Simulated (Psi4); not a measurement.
# Run report: SiH4S, single-point calculation

- system: SiH4S, SMILES [SiH3]S
- method: HF/cc-pVQZ, RHF (Psi4 1.11)

The geometry comes from this level: PBE0-D4/def2-TZVP.

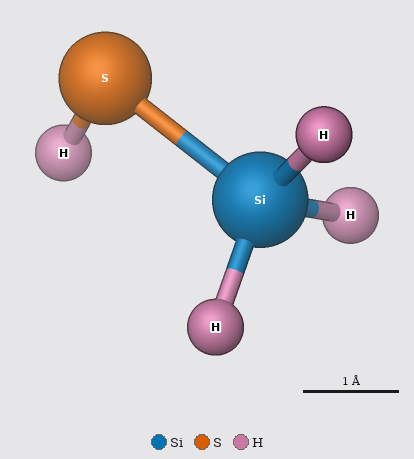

*The input geometry (ball-and-stick view, seen at a tilt).*

Bond lengths as drawn: H–S 1.34 Å, H–Si 1.48 Å and S–Si 2.14 Å.

The input (h4ssi.py):
```python
import psi4

psi4.set_memory(1600000000)
psi4.set_num_threads(1)
psi4.core.set_output_file('h4ssi.out', False)

geom = psi4.geometry("""
0 1
Si    -0.169800    -0.263400    -0.436000
S      0.907300    -0.012600     1.392800
H     -1.629800    -0.074300    -0.241600
H      0.108600    -1.658300    -0.852500
H      0.299800     0.681200    -1.481100
H      0.526100     1.263300     1.572300
symmetry c1
""")

psi4.set_options({
    'basis': 'cc-pVQZ',
    'puream': True,
    'scf_type': 'df',
})

E, wfn = psi4.energy("scf", return_wfn=True)
print('E =', round(E, 9))
```

Run as:
```bash
python h4ssi.py
```

Log:
```
=> Loading Basis Set <=

    Name: CC-PVQZ
    Role: ORBITAL
    Keyword: BASIS

         ---------------------------------------------------------
                                   SCF
                              RHF Reference
                        1 Threads,   1525 MiB Core
         ---------------------------------------------------------

  ==> Geometry <==

    Molecular point group: c1
    Full point group: C1

    Geometry (in Angstrom), charge = 0, multiplicity = 1:

       Center              X                  Y                   Z               Mass
    ------------   -----------------  -----------------  -----------------  -----------------
         SI          -0.537992054462    -0.145263438010    -0.925557162067    27.976926534650
         S            0.539107945538     0.105536561990     0.903242837933    31.972071174400
         H           -1.997992054462     0.043836561990    -0.731157162067     1.007825032230
         H           -0.259592054462    -1.540163438010    -1.342057162067     1.007825032230
         H           -0.068392054462     0.799336561990    -1.970657162067     1.007825032230
         H            0.157907945538     1.381436561990     1.082742837933     1.007825032230

  Running in c1 symmetry.

  Rotational constants: A =      2.20016  B =      0.21021  C =      0.20563 [cm^-1]
  Rotational constants: A =  65959.09069  B =   6302.00062  C =   6164.71393 [MHz]
  Nuclear repulsion =   89.238634659737230

  Charge       = 0
  Multiplicity = 1
  Electrons    = 34
  Nalpha       = 17
  Nbeta        = 17

  ==> Algorithm <==

  SCF Algorithm Type is DF.
  DIIS enabled.
  MOM disabled.
  Fractional occupation disabled.
  Guess Type is SAD.
  Energy threshold   = 1.00e-06
  Density threshold  = 1.00e-06
  Integral threshold = 1.00e-12

  ==> Primary Basis <==

  Basis Set: CC-PVQZ
    Blend: CC-PVQZ
    Number of shells: 74
    Number of basis functions: 238
    Number of Cartesian functions: 288
    Spherical Harmonics?: true
    Max angular momentum: 4

   => Loading Basis Set <=

    Name: (CC-PVQZ AUX)
    Role: JKFIT
    Keyword: DF_BASIS_SCF

  ==> Integral Setup <==

  DFHelper Memory: AOs need 0.223 GiB; user supplied 1.118 GiB.
  SCF_SUBTYPE=INCORE selected. In-core MEM_DF algorithm will be used.
  Using in-core AOs.

  ==> MemDFJK: Density-Fitted J/K Matrices <==

    J tasked:                   Yes
    K tasked:                   Yes
    wK tasked:                   No
    Memory [MiB]:              1144
    Algorithm:                 Core
    Schwarz Cutoff:           1E-12
    Mask sparsity (%):       2.1926
    Fitting Condition:        1E-10

   => Auxiliary Basis Set <=

  Basis Set: (CC-PVQZ AUX)
    Blend: CC-PVQZ-JKFIT
    Number of shells: 132
    Number of basis functions: 500
    Number of Cartesian functions: 646
    Spherical Harmonics?: true
    Max angular momentum: 5

  Minimum eigenvalue in the overlap matrix is 1.3945747022E-04.
  Reciprocal condition number of the overlap matrix is 2.0633936971E-05.
    Using symmetric orthogonalization.

  ==> Pre-Iterations <==

  SCF Guess: Superposition of Atomic Densities via on-the-fly atomic UHF (no occupation information).

   -------------------------
    Irrep   Nso     Nmo
   -------------------------
     A        238     238
   -------------------------
    Total     238     238
   -------------------------

  ==> Iterations <==

                           Total Energy        Delta E     RMS |[F,P]|

   @DF-RHF iter SAD:  -688.38488861494579   -6.88385e+02   0.00000e+00
   @DF-RHF iter   1:  -688.81132504432765   -4.26436e-01   9.70195e-04 DIIS/ADIIS
   @DF-RHF iter   2:  -688.84998596072251   -3.86609e-02   3.39178e-04 DIIS/ADIIS
   @DF-RHF iter   3:  -688.85472586626656   -4.73991e-03   1.04588e-04 DIIS/ADIIS
   @DF-RHF iter   4:  -688.85569423455172   -9.68368e-04   2.10759e-05 DIIS
   @DF-RHF iter   5:  -688.85573828204008   -4.40475e-05   5.31607e-06 DIIS
   @DF-RHF iter   6:  -688.85574106237243   -2.78033e-06   1.37349e-06 DIIS
   @DF-RHF iter   7:  -688.85574122225421   -1.59882e-07   3.58235e-07 DIIS
  Energy and wave function converged.

  ==> Post-Iterations <==

    Orbital Energies [Eh]
    ---------------------

    Doubly Occupied:

       1A    -91.952497     2A    -68.800803     3A     -8.957002
       4A     -6.638460     5A     -6.637722     6A     -6.636843
       7A     -6.147693     8A     -4.254430     9A     -4.253801
      10A     -4.253574    11A     -0.973522    12A     -0.715968
      13A     -0.559402    14A     -0.504437    15A     -0.488324
      16A     -0.452187    17A     -0.380504

    Virtual:

      18A      0.090973    19A      0.117943    20A      0.133716
      21A      0.140420    22A      0.167653    23A      0.195330
      24A      0.200064    25A      0.203341    26A      0.246673
      27A      0.265879    28A      0.273203    29A      0.275515
      30A      0.290189    31A      0.325076    32A      0.351411
      33A      0.371050    34A      0.402323    35A      0.409445
      36A      0.422620    37A      0.487025    38A      0.535075
      39A      0.541884    40A      0.559605    41A      0.611683
      42A      0.633781    43A      0.658168    44A      0.662687
      45A      0.680353    46A      0.740361    47A      0.746629
      48A      0.783259    49A      0.802755    50A      0.810705
      51A      0.829161    52A      0.844333    53A      0.844888
      54A      0.880938    55A      0.926746    56A      0.962691
      57A      0.966415    58A      0.981966    59A      1.021999
      60A      1.032859    61A      1.034205    62A      1.070123
      63A      1.079994    64A      1.082874    65A      1.151776
      66A      1.154582    67A      1.180956    68A      1.225469
      69A      1.264049    70A      1.296902    71A      1.321821
      72A      1.339003    73A      1.372339    74A      1.410498
      75A      1.429419    76A      1.457728    77A      1.477458
      78A      1.486711    79A      1.529359    80A      1.537545
      81A      1.553730    82A      1.582952    83A      1.628932
      84A      1.729588    85A      1.738841    86A      1.790553
      87A      1.858061    88A      1.905924    89A      1.915817
      90A      1.970327    91A      1.988865    92A      2.056573
      93A      2.070830    94A      2.148171    95A      2.174525
      96A      2.188701    97A      2.227537    98A      2.259313
      99A      2.265040   100A      2.279995   101A      2.339573
     102A      2.362633   103A      2.363043   104A      2.408107
     105A      2.415007   106A      2.456412   107A      2.466266
     108A      2.487174   109A      2.497395   110A      2.517897
     111A      2.530662   112A      2.536995   113A      2.558617
     114A      2.585944   115A      2.612452   116A      2.634453
     117A      2.646511   118A      2.663665   119A      2.671702
     120A      2.720055   121A      2.781539   122A      2.796424
     123A      2.864496   124A      2.872610   125A      2.889942
     126A      2.917695   127A      2.921322   128A      2.983763
     129A      2.997662   130A      3.034367   131A      3.085115
     132A      3.122098   133A      3.133531   134A      3.138207
     135A      3.283306   136A      3.327138   137A      3.387148
     138A      3.419885   139A      3.422003   140A      3.444782
     141A      3.446141   142A      3.492045   143A      3.522499
     144A      3.526446   145A      3.564297   146A      3.587110
     147A      3.633716   148A      3.641074   149A      3.667519
     150A      3.668292   151A      3.739124   152A      3.744686
     153A      3.790580   154A      3.828376   155A      3.870074
     156A      3.871263   157A      3.876796   158A      3.940497
     159A      3.945091   160A      4.117028   161A      4.192772
     162A      4.217009   163A      4.383319   164A      4.428955
     165A      4.512676   166A      4.578501   167A      5.723808
     168A      6.072931   169A      6.091375   170A      6.109427
     171A      6.121724   172A      6.127593   173A      6.142547
     174A      6.142609   175A      6.170796   176A      6.228047
     177A      6.253606   178A      6.371075   179A      6.386050
     180A      6.387940   181A      6.499437   182A      6.503770
     183A      6.525457   184A      6.581961   185A      6.617694
     186A      6.630413   187A      6.704971   188A      6.715996
     189A      6.738717   190A      6.818014   191A      6.822898
     192A      6.908994   193A      6.920663   194A      7.033304
     195A      7.076960   196A      7.223846   197A      7.352496
     198A      7.633782   199A      7.647495   200A      7.693654
     201A      7.949411   202A      8.017896   203A      8.020991
     204A      8.039294   205A      8.194316   206A      8.198178
     207A      8.246700   208A      8.295522   209A      8.328700
     210A      8.331620   211A      8.353731   212A      8.376057
     213A      8.386922   214A      8.447279   215A      8.450469
     216A      8.476741   217A      8.479643   218A      8.504109
     219A      8.505514   220A      8.533444   221A      8.751916
     222A      8.852827   223A      8.945533   224A      8.965111
     225A      8.970632   226A      9.001761   227A      9.096540
     228A      9.110830   229A      9.117442   230A      9.352813
     231A      9.364728   232A      9.395110   233A      9.491795
     234A     10.453059   235A     10.489929   236A     10.721227
     237A     13.207801   238A     19.633242

    Final Occupation by Irrep:
              A
    DOCC [    17 ]
    NA   [    17 ]
    NB   [    17 ]

  @DF-RHF Final Energy:  -688.85574122225421

   => Energetics <=

    Nuclear Repulsion Energy =             89.2386346597372295
    One-Electron Energy =               -1130.9742875408865075
    Two-Electron Energy =                 352.8799116588950824
    Total Energy =                       -688.8557412222542098

Computation Completed

Properties will be evaluated at   0.000000,   0.000000,   0.000000 [a0]

Properties computed using the SCF density matrix

 Multipole Moments:

 ------------------------------------------------------------------------------------
     Multipole            Electronic (a.u.)      Nuclear  (a.u.)        Total (a.u.)
 ------------------------------------------------------------------------------------

 L = 1.  Multiply by 2.5417464519 to convert [e a0] to [Debye]
 Dipole X            :          1.7635434           -2.0300002           -0.2664568
 Dipole Y            :         -0.3668390            0.6412655            0.2744265
 Dipole Z            :          2.5237709           -2.7723104           -0.2485396
 Magnitude           :                                                    0.4561590

 ------------------------------------------------------------------------------------

	total time  =          2 seconds =       0.03 minutes
```

Standard output:
```
E = -688.855741222
```

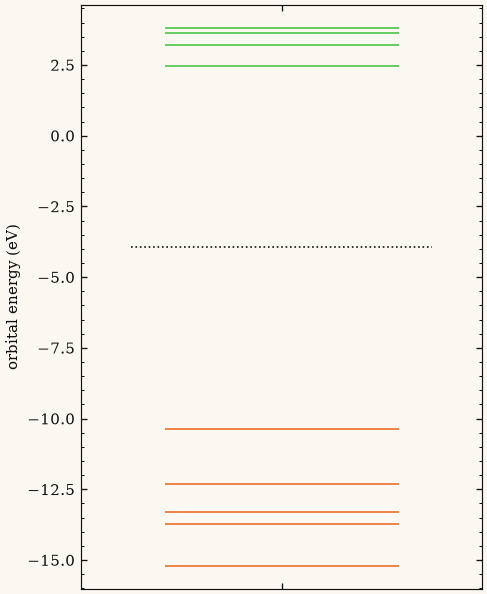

*Orbital energies near the frontier; the dotted line parts filled from empty levels, and levels within 0.02 eV of each other stand side by side.*

Highest filled −10.35 eV, lowest empty 2.48 eV, 12.83 eV apart.

Results in brief:

```tsv
quantity	value
outcome	converged
total energy	−688.855741 hartree
basis functions	238
HOMO	−10.35 eV
LUMO	2.48 eV
dipole moment	1.16 D
hardware	1 thread of Intel Xeon (Granite Rapids), 64 GiB of memory available, shared host
wall time	3.6 s
peak memory	0.54 GiB
```
